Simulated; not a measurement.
**I(V) of Ir(111) / 4.0 Å vacuum / Rh(111)**

How does Ir(111) / 4.0 Å vacuum / Rh(111) conduct as the bias rises, and where does the voltage fall?

Calculated with an electronic-structure code; plane-wave DFT, PBEsol, PAW files; density and current solved under bias between two reservoirs (Landauer), atoms on ideal sites; PAW set soft_1.

**1. The starting structure**

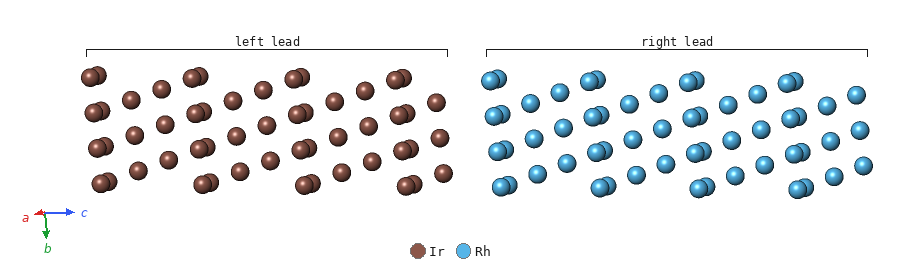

Start, viewed from the side, with the c axis across the page; iridium brown, rhodium blue. 1×3×1 cells are drawn. Some periodic images of atoms are drawn too.

The cell holds 23 atoms: 11 Ir and 12 Rh. Cell: a = 2.715 Å, b = 2.715 Å, c = 63.865 Å, α = 90.0°, β = 90.0°, γ = 120.0°. It derives from Ir and Rh. Regions: left lead, 11 atoms (11 Ir); right lead, 12 atoms (12 Rh). Vacuum lies along c.

**2. Current against voltage**

The density is solved on a 8×8 mesh with one point along the slab's normal, since vacuum closes the cell; the transmission takes a finer 18×18 mesh, because tunnelling weighs small parts of the zone. The current is taken at 300 K, and the energy step of 0.036 eV resolves that Fermi function; the density is filled with the wider smearing of 0.1 eV, which the coarser mesh needs. The outer part of each lead acts as a reservoir. Both signs of the bias are run because the two electrodes differ.

The input, input.yaml:

```yaml
crystal:
  lattice:
    - [2.7148657757, 0.0, 0.0]
    - [-1.3574328878, 2.3511427296, 0.0]
    - [0.0, 0.0, 63.8651614766]
  atoms:
    - { symbol: Ir, position: [0.0, 0.0, 0.1096059235] }
    - { symbol: Ir, position: [0.3333333333, 0.6666666667, 0.1443146531] }
    - { symbol: Ir, position: [0.6666666667, 0.3333333333, 0.1790233827] }
    - { symbol: Ir, position: [0.0, 0.0, 0.2137321124] }
    - { symbol: Ir, position: [0.3333333333, 0.6666666667, 0.248440842] }
    - { symbol: Ir, position: [0.6666666667, 0.3333333333, 0.2831495717] }
    - { symbol: Ir, position: [0.0, 0.0, 0.3178583013] }
    - { symbol: Ir, position: [0.3333333333, 0.6666666667, 0.352567031] }
    - { symbol: Ir, position: [0.6666666667, 0.3333333333, 0.3872757606] }
    - { symbol: Ir, position: [0.0, 0.0, 0.4219844903] }
    - { symbol: Ir, position: [0.3333333333, 0.6666666667, 0.4566932199] }
    - { symbol: Rh, position: [0.0, 0.0, 0.5193251762] }
    - { symbol: Rh, position: [0.3333333333, 0.6666666667, 0.5530587126] }
    - { symbol: Rh, position: [0.6666666667, 0.3333333333, 0.586792249] }
    - { symbol: Rh, position: [0.0, 0.0, 0.6205257854] }
    - { symbol: Rh, position: [0.3333333333, 0.6666666667, 0.6542593218] }
    - { symbol: Rh, position: [0.6666666667, 0.3333333333, 0.6879928582] }
    - { symbol: Rh, position: [0.0, 0.0, 0.7217263946] }
    - { symbol: Rh, position: [0.3333333333, 0.6666666667, 0.755459931] }
    - { symbol: Rh, position: [0.6666666667, 0.3333333333, 0.7891934674] }
    - { symbol: Rh, position: [0.0, 0.0, 0.8229270038] }
    - { symbol: Rh, position: [0.3333333333, 0.6666666667, 0.8566605402] }
    - { symbol: Rh, position: [0.6666666667, 0.3333333333, 0.8903940765] }
kpoints:
  mp_grid: { grid: [8, 8, 1] }
hamiltonian:
  xc: pbesol
  pseudopotentials: { kind: paw, paw: { folder: soft_1 }, xc_functional: pbe }
scf:
  occupations: { method: fermi_dirac, width: 0.1 }
  max_iter: 80
output:
  current_voltage:
    leads: [[4, 5], [16, 17]]
    bias: [0.3, -0.3, 0.6, -0.6]
    kmesh: [18, 18]
    de: 0.036
    electrode_ends: [10, 11]
  write_potential: true
  write_density: true
  volumetric_format: npy
  elf: true
```

Started as:

```bash
> dft run input.yaml --threads 4 --pin off --max-ram 15360MiB --backend cpu --events-out ev --progress --plain --runs-dir out
```

Numbers of over 12 decimals in the logs are rounded to 6 here.

Log:

```text
Engine: dft, aarch64-unknown-linux-gnu
Pseudopotentials: kind: paw
Pseudopotential: Ir, paw, valence charge 17, recommended cutoff 420 eV (normal), soft_1/Ir.paw
Pseudopotential: Rh, paw, valence charge 17, recommended cutoff 420 eV (normal), soft_1/Rh.paw
Functional definition: PBEsol
  exchange = pbesol_x
  correlation = pbesol_c
Crystal: 23 atoms, lattice volume = 407.654 Å³
Basis set: ecut = 420 eV, 8031 PW (Γ)
Bands: 235, of which v1, the nominal top of the filled ones, is band 196 counted from 1 (195 counted from 0)
Symmetry: 6 space group operations
Space group: P3m1 (ITA 156), of the structure as read, at distance tolerance 7.4e-5 Å
k-points: 10 of 64 (time reversal used)
Non-local potential: Ir, projectors of the file, l = 0: 3, l = 1: 2, l = 2: 2, l = 3: 1
Non-local potential: Rh, projectors of the file, l = 0: 3, l = 1: 2, l = 2: 2, l = 3: 1
PAW form: soft (Blöchl's): semilocal exchange-correlation on the pseudo side does not see the compensation charge
PAW frozen core: Ir, regenerated for the run's functional, and the local potential with it (the file was generated under x = pbe(κ = 0.804, μ = 0.219515), c = pbe(β = 0.066725))
PAW frozen core: Rh, regenerated for the run's functional, and the local potential with it (the file was generated under x = pbe(κ = 0.804, μ = 0.219515), c = pbe(β = 0.066725))
PAW one-centre angular grid: Ir, 590 points (default); XC on 64 Gauss nodes
PAW one-centre angular grid: Rh, 590 points (default); XC on 64 Gauss nodes
Initial wavefunctions: pseudopotential atomic-orbital guess
Functional: x = pbesol(κ = 0.804, μ = 0.123457), c = pbesol(β = 0.046)
SCF iter   1: F=—  HF=-205876.857249 eV  |F-HF|=—  |Δ(HF+E_count)|=         —  Δρ=1.12e-1  dr2=3.14e3  ethr=3.10e-3  ⟨swp⟩=6.7  Hψ=8568  notcnv=0  defer=38
preconditioner: auto → LDOS  [metal: Δε(μ)=0.018 eV  Ē_g=6.507 eV  σ=0.100 eV  W_gap=0.04  n_scr=108 (ndim 8)  ℏωp=26.5 eV  f_vac=0.185  D(μ)=25.50/eV (n_scr^D=314)  β→1.0]
SCF iter   2: F=—  HF=-205879.552659 eV  |F-HF|=—  |Δ(HF+E_count)|=    2.70e0  Δρ=1.21e-1  dr2=1.07e3  ethr=3.10e-3  ⟨swp⟩=3.0  Hψ=6001  notcnv=0  defer=82
SCF iter   3: F=—  HF=-205866.596527 eV  |F-HF|=—  |Δ(HF+E_count)|=    1.30e1  Δρ=1.78e-2  dr2=4.88e1  ethr=3.10e-3  ⟨swp⟩=2.4  Hψ=5255  notcnv=0  defer=101
SCF iter   4: F=—  HF=-205866.346318 eV  |F-HF|=—  |Δ(HF+E_count)|=   2.50e-1  Δρ=2.54e-3  dr2=1.65e-1  ethr=3.10e-3  ⟨swp⟩=2.1  Hψ=3010  notcnv=0  defer=94
SCF iter   5: F=—  HF=-205866.318158 eV  |F-HF|=—  |Δ(HF+E_count)|=   2.82e-2  Δρ=1.48e-3  dr2=2.18e-1  ethr=4.23e-5  ⟨swp⟩=3.0  Hψ=3816  notcnv=0  defer=97
SCF iter   6: F=—  HF=-205866.316003 eV  |F-HF|=—  |Δ(HF+E_count)|=   2.16e-3  Δρ=3.22e-4  dr2=1.94e-2  ethr=4.23e-5  ⟨swp⟩=1.3  Hψ=2283  notcnv=0  defer=97
SCF iter   7: F=—  HF=-205866.316430 eV  |F-HF|=—  |Δ(HF+E_count)|=   4.27e-4  Δρ=1.75e-4  dr2=9.51e-4  ethr=4.95e-6  ⟨swp⟩=1.6  Hψ=2438  notcnv=0  defer=97
SCF iter   8: F=—  HF=-205866.316466 eV  |F-HF|=—  |Δ(HF+E_count)|=   3.63e-5  Δρ=8.37e-5  dr2=1.85e-4  ethr=2.43e-7  ⟨swp⟩=2.0  Hψ=3241  notcnv=0  defer=97
SCF iter   9: F=—  HF=-205866.316470 eV  |F-HF|=—  |Δ(HF+E_count)|=   4.22e-6  Δρ=2.78e-5  dr2=1.66e-5  ethr=4.73e-8  ⟨swp⟩=2.0  Hψ=3242  notcnv=0  defer=97
SCF iter  10: F=—  HF=-205866.317537 eV  |F-HF|=—  |Δ(HF+E_count)|=   1.07e-3  Δρ=2.24e-5  dr2=5.35e-6  ethr=4.25e-9  ⟨swp⟩=2.9  Hψ=3988  notcnv=0  defer=97
SCF iter  11: F=—  HF=-205866.317536 eV  |F-HF|=—  |Δ(HF+E_count)|=   1.22e-6  Δρ=4.63e-6  dr2=4.73e-7  ethr=1.37e-9  ⟨swp⟩=2.4  Hψ=3568  notcnv=0  defer=97
SCF iter  12: F=-205866.317536 eV  HF=-205866.317536 eV  |F-HF|=4.21e-8  |Δ(HF+E_count)|=   1.27e-8  Δρ=1.51e-6  dr2=5.19e-8  ethr=2.56e-11  ⟨swp⟩=11.9  Hψ=7281  notcnv=0
SCF 1 converged in 12 iterations: F = -205866.317536 eV  dr2 = 5.19e-8
  greatest PAW one-centre occupation: 1.000 electrons in one spin orbital (limit 2), on the Ir atom at site 2 (counted from 0), in its partial waves of l = 0
bias +0 V, iteration  1: dr2 4.80e-2 eV, mean Fermi level 17.6307 eV
bias +0 V, iteration  2: dr2 2.67e-3 eV, mean Fermi level 17.6342 eV
bias +0 V, iteration  3: dr2 1.04e-3 eV, mean Fermi level 17.6325 eV
bias +0 V, iteration  4: dr2 7.81e-5 eV, mean Fermi level 17.6330 eV
bias +0 V, iteration  5: dr2 8.22e-6 eV, mean Fermi level 17.6333 eV
bias +0 V, iteration  6: dr2 1.41e-6 eV, mean Fermi level 17.6333 eV
bias +0 V, iteration  7: dr2 8.09e-8 eV, mean Fermi level 17.6333 eV
bias +0.3 V, iteration  1: dr2 5.19e2 eV, mean Fermi level 17.6535 eV
bias +0.3 V, iteration  2: dr2 1.19e2 eV, mean Fermi level 17.6465 eV
bias +0.3 V, iteration  3: dr2 6.42e-2 eV, mean Fermi level 17.6367 eV
bias +0.3 V, iteration  4: dr2 2.09e-3 eV, mean Fermi level 17.6375 eV
bias +0.3 V, iteration  5: dr2 7.26e-5 eV, mean Fermi level 17.6375 eV
bias +0.3 V, iteration  6: dr2 1.87e-5 eV, mean Fermi level 17.6376 eV
bias +0.3 V, iteration  7: dr2 2.74e-6 eV, mean Fermi level 17.6375 eV
bias +0.3 V, iteration  8: dr2 2.75e-7 eV, mean Fermi level 17.6375 eV
bias +0.3 V, iteration  9: dr2 1.91e-8 eV, mean Fermi level 17.6375 eV
bias -0.3 V, iteration  1: dr2 6.01e-2 eV, mean Fermi level 17.6286 eV
bias -0.3 V, iteration  2: dr2 8.06e-3 eV, mean Fermi level 17.6290 eV
bias -0.3 V, iteration  3: dr2 3.44e-4 eV, mean Fermi level 17.6290 eV
bias -0.3 V, iteration  4: dr2 1.14e-5 eV, mean Fermi level 17.6291 eV
bias -0.3 V, iteration  5: dr2 1.70e-6 eV, mean Fermi level 17.6288 eV
bias -0.3 V, iteration  6: dr2 8.85e-8 eV, mean Fermi level 17.6289 eV
bias +0.6 V, iteration  1: dr2 8.08e-1 eV, mean Fermi level 17.6413 eV
bias +0.6 V, iteration  2: dr2 1.47e-2 eV, mean Fermi level 17.6424 eV
[...]
bias -0.6 V, iteration  1: dr2 4.43e-1 eV, mean Fermi level 17.6247 eV
bias -0.6 V, iteration  2: dr2 4.87e-2 eV, mean Fermi level 17.6263 eV
bias -0.6 V, iteration  3: dr2 1.86e-3 eV, mean Fermi level 17.6272 eV
bias -0.6 V, iteration  4: dr2 9.21e-5 eV, mean Fermi level 17.6274 eV
bias -0.6 V, iteration  5: dr2 1.10e-4 eV, mean Fermi level 17.6260 eV
bias -0.6 V, iteration  6: dr2 4.64e-6 eV, mean Fermi level 17.6266 eV
bias -0.6 V, iteration  7: dr2 2.02e-7 eV, mean Fermi level 17.6266 eV
bias -0.6 V, iteration  8: dr2 4.06e-8 eV, mean Fermi level 17.6266 eV
transmission: 146 of 1443 steps passed
transmission: 290 of 1443 steps passed
[...]
transmission: 1443 of 1443 steps passed
WARN: The output density's exchange-correlation potential varies sharply where the density is thin. Do not read a vacuum level from v_tot or v_xc, or from such a field of the output density. On a cell that repeats whose density bears no net charge and no dipole along the vacuum's axis use v_es (v_loc + v_h of the components); under efield.dipole_correction with no amplitude use v_es + v_field, which holds any externa [...]
SCF converged after 12 iterations
Free energy (F): -205866.317536 eV
Harris-Foulkes:  -205866.317536 eV  (|F-HF|=4.21e-8)
Internal energy: -205865.215094 eV  (E = F + TS)
E sigma→0 (E₀):  -205865.766315 eV
Entropy (-TS):   -1.102441 eV (-47.932 meV/atom)
Fermi energy:    17.629492 eV
--- Per-component energies (eV) ---
  E_band       = -4394.444094
  E_kinetic    = 12375.023752
  E_local      = -725270.492841  (includes V_loc(G=0)·N_el)
  E_nonlocal   = 5728.971103
  E_hartree    = 357601.045472
  E_xc         = -4920.579225
  E_vxc        = -5843.626174  (∫ρ·V_xc dr)
  E_paw        = -142911.665812  (= ΣΔE_a)
  E_vpaw       = -6586.439785  (= ΣTr[D̂ρ^β])
  E_aug_tail   = 0.004579  (compensation charges beyond the density's cutoff)
  E_ewald      = 291526.244644
  E_core_change = 6.233236  (= ΣΔE_core)
  E_smearing   = -1.102441  (= −TS)
  E_closure    = -0.000000  (closes the sum)
  Σ components = -205866.317536   (vs F -205866.317536, Δ=0.00e0)
--- Band table (eV; the first three rows and the last of 10) ---
  k-point 0: bands = [... 192 lower, 16.5812, 16.5812, 16.5815, 16.5815, 16.5957, 16.5957, 16.6445, 16.6445, ... 35 higher]
  k-point 1: bands = [... 192 lower, 16.2742, 16.2844, 16.4297, 16.4550, 16.5476, 16.5496, 16.5953, 16.6733, ... 35 higher]
  k-point 2: bands = [... 192 lower, 16.4752, 16.5635, 16.6281, 16.6738, 16.7737, 16.7737, 16.8584, 16.9180, ... 35 higher]
  k-point 9: bands = [... 192 lower, 17.8029, 17.8711, 17.9652, 17.9874, 17.9985, 18.0495, 18.0833, 18.1227, ... 35 higher]
--- Current–voltage curve ---
  leads      : [4, 5] from 7.00 to 29.17 and [16, 17] from 33.17 to 56.87 Å, reservoirs outside 21.11 and 41.78
  electrodes : end at 29.17 and 33.17 Å
  density    : 253 bands, filled at a thermal energy of 1.000e-1 eV; current at 300 K
  bias (V)   current (A)   every other point   every other energy   edges, levels   drop (V)   electrons moved   misfit (meV)   iterations
        +0      0.0000e0            0.0000e0             0.0000e0        0.0000e0     +0.000            0.00e0           33.9   7
      +0.3     8.0339e-6           7.4141e-6            8.0362e-6       1.3897e-8     +0.264           4.40e-3           35.6   9
      -0.3    -8.3190e-6          -8.3561e-6           -8.3149e-6       2.4900e-9     -0.259          -4.16e-3           29.9   6
      +0.6     1.6282e-5           1.7066e-5            1.6295e-5       2.7321e-8     +0.536           9.23e-3           37.9   8
      -0.6    -1.6455e-5          -1.6576e-5           -1.6478e-5       3.0121e-8     -0.525          -8.40e-3           31.8   8
  At 0 V the conductance is 2.9980e-5 S, 4.6968e14 S/m².
```

Elapsed: 11 min, on 4 threads of Arm Neoverse V1, shared host; peak memory 2.8 GiB; 37 min of CPU time.

Numbers from this step:

* free energy: -205866.3175 eV
* energy at zero smearing: -205865.7663 eV
* Fermi energy: 17.63 eV
* conductance at 0 V: 4.70e14 S/m²
* conductance at 0 V per cell: 0.3869 G₀
* current at 0.3 V: 8.03e-6 A
* voltage drop at 0.3 V: 0.2641 V
* current at -0.3 V: -8.32e-6 A
* voltage drop at -0.3 V: -0.2593 V
* current at 0.6 V: 1.63e-5 A
* voltage drop at 0.6 V: 0.5362 V
* current at -0.6 V: -1.65e-5 A
* voltage drop at -0.6 V: -0.5249 V
* cell area: 6.383 Å²
* I/V at the lowest positive bias, per cell: 0.3456 G₀

Cell area 6.383 Å². The current through one cell, I by bias:

```csv
bias (V),"current through one cell, I (μA)"
-0.600,-16.5
-0.300,-8.32
0.000,0
0.300,8.03
0.600,16.3
```

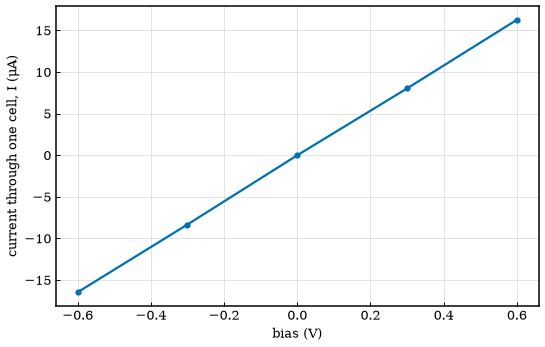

Current through one cell, I against bias.

Curves for up to five of the biases; the window between the two Fermi levels is ±V/2. The transmission per spin, zone mean by energy, zero at the mean Fermi level; read off at these points:

```csv
energy (eV),0 V,0.3 V,-0.3 V,0.6 V,-0.6 V
-0.576,-,-,-,0.332,0.333
-0.432,-,0.381,0.375,0.335,0.299
-0.288,0.375,0.378,0.330,0.374,0.310
-0.216,0.357,0.374,0.355,0.410,0.351
-0.144,0.328,0.376,0.335,0.412,0.394
0.000,0.395,0.327,0.348,0.337,0.368
0.036,0.412,0.324,0.345,0.326,0.361
0.144,0.397,0.350,0.385,0.302,0.339
0.216,0.405,0.385,0.368,0.293,0.333
0.288,0.362,0.357,0.353,0.284,0.340
0.432,-,0.286,0.340,0.251,0.356
0.576,-,-,-,0.233,0.304
```

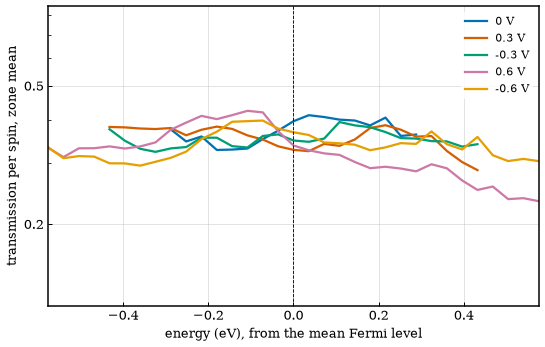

Transmission per spin, zone mean against energy.

Table of open channels of the leads at 0 V, zone mean by energy, zero at the Fermi level:

```csv
energy (eV),channels left,channels right
-0.288,1.45,1.74
-0.252,1.45,1.70
-0.216,1.45,1.69
-0.180,1.41,1.70
-0.144,1.41,1.67
-0.108,1.41,1.67
-0.072,1.49,1.69
-0.036,1.52,1.72
0.000,1.56,1.80
0.036,1.65,1.80
0.072,1.69,1.87
0.108,1.65,1.96
0.144,1.73,1.93
0.180,1.77,1.96
0.216,1.88,2.06
0.252,1.78,1.96
0.288,1.67,2.04
```

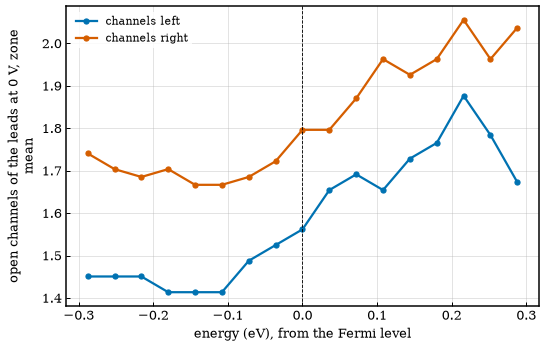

Open channels of the leads at 0 V, zone mean, plotted against energy.

Hartree potential energy less that at 0 V, planar mean against z:

```
z (Å)  0.3 V (eV)  -0.3 V (eV)  0.6 V (eV)  -0.6 V (eV)
    0     0.00545     -0.00453     0.00921      -0.0124
    5       0.142       -0.141       0.283       -0.286
   10       0.153       -0.153       0.307       -0.304
   15       0.145       -0.143       0.291       -0.286
   20       0.139       -0.133       0.282       -0.270
   25       0.138       -0.131       0.280       -0.261
   30       0.110       -0.110       0.226       -0.226
   35      -0.133        0.129      -0.269        0.262
   40      -0.130        0.129      -0.265        0.263
   45      -0.127        0.125      -0.258        0.254
   50      -0.141        0.140      -0.283        0.283
   55      -0.146        0.145      -0.291        0.293
   60      -0.103        0.103      -0.207        0.205
```

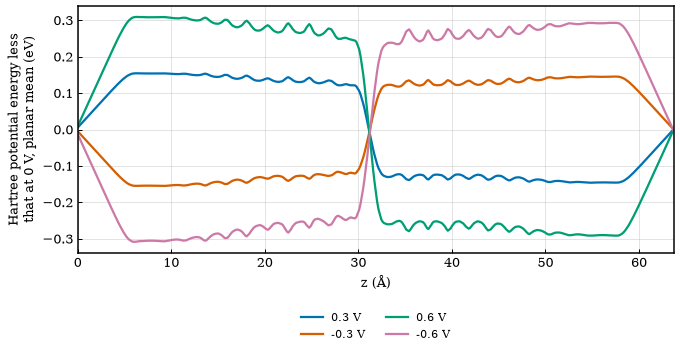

Hartree potential energy less that at 0 V, planar mean, plotted against z.

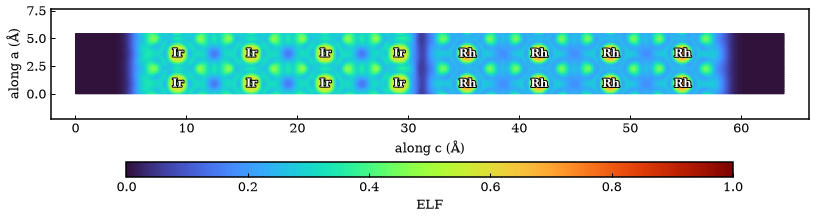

ELF in the ca plane at fractional y = 0.667, with atoms of Ir and Rh within 0.2 Å of it. It is the smooth field of the valence electrons, not physical close to the nuclei.

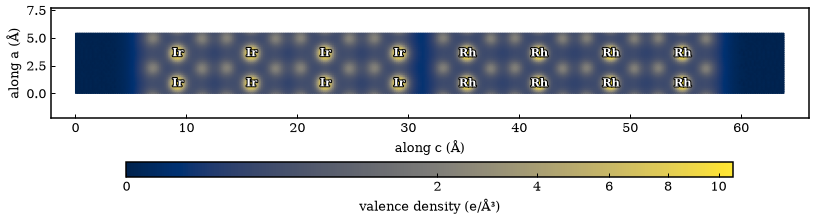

Valence density in the ca plane at fractional y = 0.667, with atoms of Ir and Rh within 0.2 Å of it. It is the smooth field of the valence electrons, not physical close to the nuclei. The colour scale is stretched toward low values.

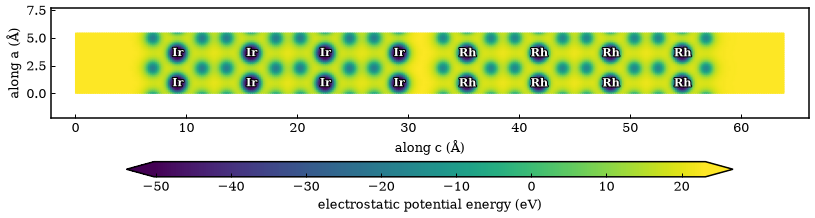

Electrostatic potential energy in the ca plane at fractional y = 0.667, with atoms of Ir and Rh within 0.2 Å of it. With pseudopotentials it is smooth inside the atoms' cores, unlike the true potential.

The biased cycles converged, and the potential of a lead differs from one period to the next by at most 38 meV, within some hundredths of an eV as wanted.

By hand: at 0.6 V the transmission averages 0.350 per spin between −V/2 and V/2, so I ≈ G0 T V = 7.748×10⁻⁵ S × 0.350 × 0.6 V = 1.6e-5 A, against 1.6e-5 A from the program's sum.

**3. Slope of the curve**

This step: plane-wave DFT, PBEsol, PAW files; density and current solved under bias between two reservoirs (Landauer), differences of the sweep; PAW set soft_1.

The dI/dV by differences by bias:

```
bias (V)  dI/dV by differences (G0 a cell)
  -0.450                             0.350
  -0.150                             0.358
   0.150                             0.346
   0.450                             0.355
```

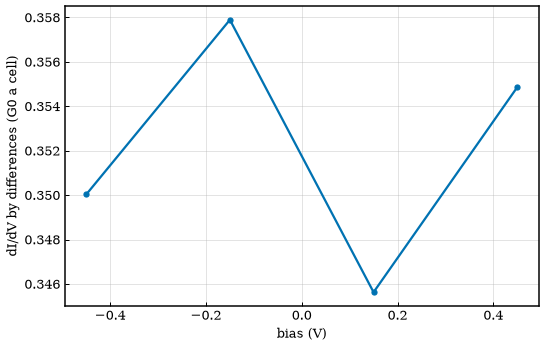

dI/dV by differences against bias.

Rectification, by row:

```csv
|V| (V),I(+V) / |I(-V)|
0.3,0.9657
0.6,0.9895
```

**4. What came out**

| Property | Result |
| --- | --- |
| conductance at 0 V | 4.7e14 S/m² |
| current density at -0.6 V | -2.58e14 A/m² |
| current density at -0.3 V | -1.30e14 A/m² |
| current density at 0.3 V | 1.26e14 A/m² |
| current density at 0.6 V | 2.55e14 A/m² |
| voltage drop at 0.6 V | 0.536 V |

The junction passes 2.6e14 A/m² at 0.6 V and has a conductance of 4.7e14 S/m² at 0 V. With 0.39 G0 per surface cell the junction lies between tunnelling and contact. 89.4 % of the bias falls between the cuts in the two leads at 0.6 V, the rest at the reservoirs. From 0.3 to 0.6 V in size, I/V changes by a factor of 1.0 on the positive branch (near linear) and 0.99 on the negative one (near linear). At ±0.6 V the two directions differ by 1.1 % (3.0 % on the half mesh), too little to show a rectification. On every other k-point the current differs by up to 7.7 % (at 0.3 V), a sign, though no proof, that the mesh serves. Spin-orbit coupling is left out, which matters for Ir. Rh(111) is stretched by 0.95 % in plane to fit Ir(111), at its own atomic volume.

[Logs are printed without paths, hosts, clocks, repeated set-up lines and the standing remarks that a program may print on its own settings, such as how far it seeks lower states.]

[Hosts, paths, dates, database ids (printed as entryN), source tags and the programs' standing remarks are cut or masked in the printed files.]
